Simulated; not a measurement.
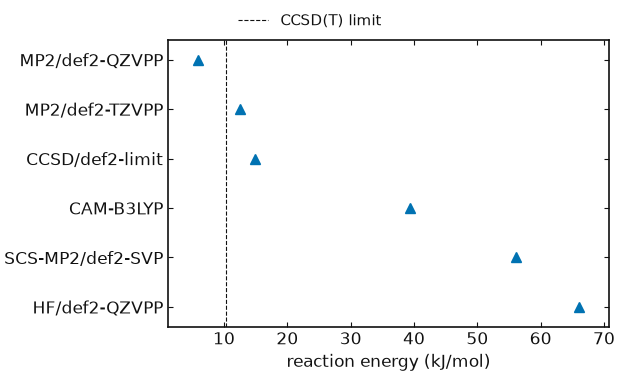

Electronic reaction energy of C₂H₅F₂NO (CNC(O)(F)F) + GaH₃ ([GaH3]) → C₂H₇FGaNO (CN[C](O)(F)[GaH2]) + HF (F) (SMILES in brackets) at several levels (functionals in def2-TZVPP unless a basis is named), isolated molecules at PBE0-D4 triple-zeta geometries, minima by their frequencies, no zero-point or thermal terms. The line is frozen-core CCSD(T) at the basis limit (MP2 extrapolated from triple and quadruple zeta, plus CCSD(T) less MP2 in a smaller set). The distance of MP2/def2-QZVPP, MP2/def2-TZVPP and SCS-MP2/def2-SVP to the limit includes basis error. The limit lies 11.5 kJ/mol from CCSD(T)/def2-TZVPP, so the line itself is uncertain by a part of that.

**Which level comes closest to the line (CCSD(T) limit), and which misses most?**

Closest MP2/def2-TZVPP (12.5 kJ/mol), against 10.2 kJ/mol; farthest HF/def2-QZVPP (66.0 kJ/mol).

**What range do the values span, the line included?**

From 6.0 kJ/mol (MP2/def2-QZVPP) to 66.0 kJ/mol (HF/def2-QZVPP).

Caveats: no scalar relativity up to krypton; outer-core shells are correlated without core-valence functions, which makes the correlated values less sure; one conformer of each flexible molecule.
